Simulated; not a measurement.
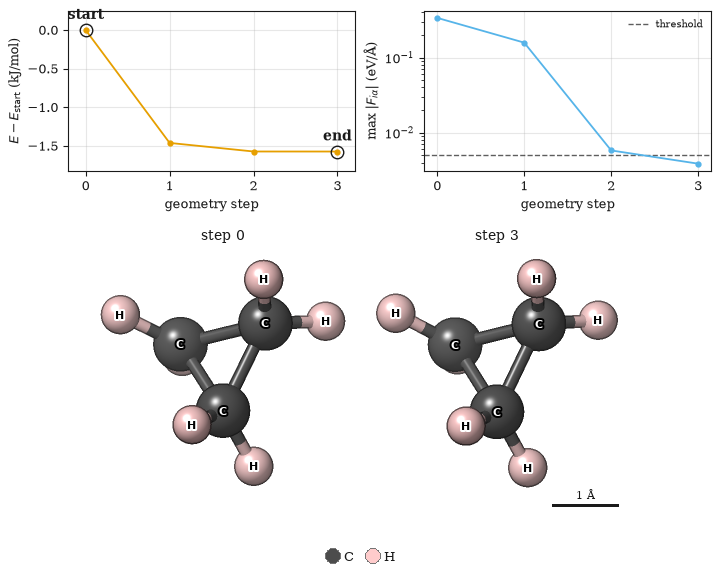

First and last geometry of a relaxation of C3H6, with the history of the run. Style: ball-and-stick. Shown at a tilt.

Computed with RKS PBE0-D4/def2-TZVP.

Input file:
```yaml
crystal:
  periodic: [false, false, false]
  atoms:
    - {symbol: C, position_ang: [-0.057466, -0.024003, 1.238604]}
    - {symbol: C, position_ang: [-0.257166, -0.712143, -0.070670]}
    - {symbol: C, position_ang: [0.264625, 0.712071, -0.019224]}
    - {symbol: H, position_ang: [-0.939484, 0.279386, 1.786299]}
    - {symbol: H, position_ang: [0.768941, -0.349062, 1.856138]}
    - {symbol: H, position_ang: [-1.280460, -0.881019, -0.388048]}
    - {symbol: H, position_ang: [0.433324, -1.510901, -0.318640]}
    - {symbol: H, position_ang: [1.313097, 0.890397, -0.231833]}
    - {symbol: H, position_ang: [-0.400393, 1.521168, -0.301195]}
basis:
  gaussian: {orbitals: def2-TZVP}
hamiltonian: {xc: pbe0, dispersion: d4}
relax: {f_tol: 0.005, max_steps: 200}
```

Run as
```bash
dft run in.yaml --threads 4 --pin off --events-out ev --progress --plain --max-ram 9574MiB
```

### Did the run converge, and what did it change?

It converged. The energy falls by 1.57 kJ/mol in 3 geometry steps. Largest force component: 0.34 eV/Å at the start, 0.0039 eV/Å at the end. The largest moves after the best rigid fit, 0.031 Å, are those of H6 and H9. By element the largest moves are H 0.031 Å, C 0.019 Å. Among the contacts that change: C2–C3 1.518 → 1.497 Å, C1–C2 1.493 → 1.497 Å. The run took 3.3 s on 4 threads of Intel Xeon Platinum 8488C (shared host).

| step | E − E(0), kJ/mol | largest force component, eV/Å |
| --- | --- | --- |
| 0 | 0.00 | 0.3371 |
| 1 | -1.46 | 0.1579 |
| 2 | -1.57 | 0.0058 |
| 3 | -1.57 | 0.0039 |
